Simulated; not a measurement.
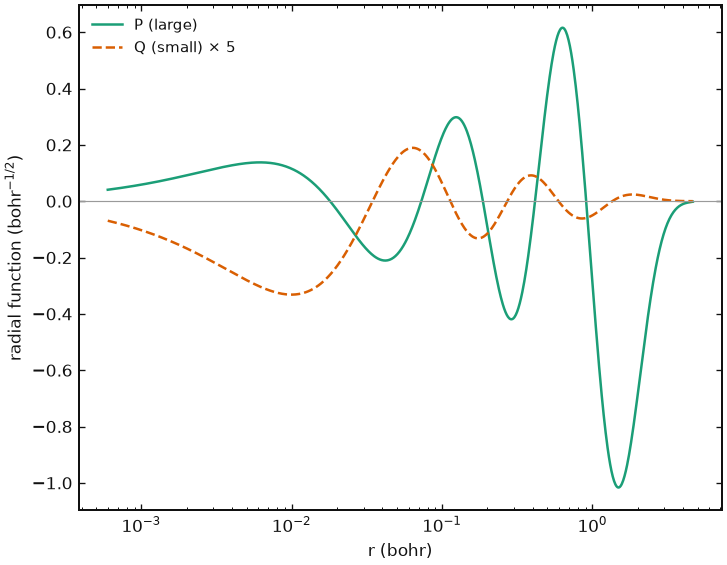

The Po¹¹⁺ ion; electrons: [Xe] 4f14 5d3 6s2 (5d3/2: 3). Theory: Dirac Kohn-Sham, PBE, spin-unpolarised, spherical densities, finite nucleus (computed with the in-house radial solver).

The plot shows the large and small radial components of the 6s1/2 spinor.

Question: Describe it and give its main numbers.

Answer: The spinor has κ = −1: the large component has l = 0 and 5 radial nodes (r = 0.0180, 0.0727, 0.187, 0.415 and 0.908 bohr), the small one has l = 1. The small component carries 0.030 % of the norm; ⟨r⟩ = 1.52 bohr and the eigenvalue is −161.0 eV.

The run behind this took 0.25 s on one thread (processor not recorded).
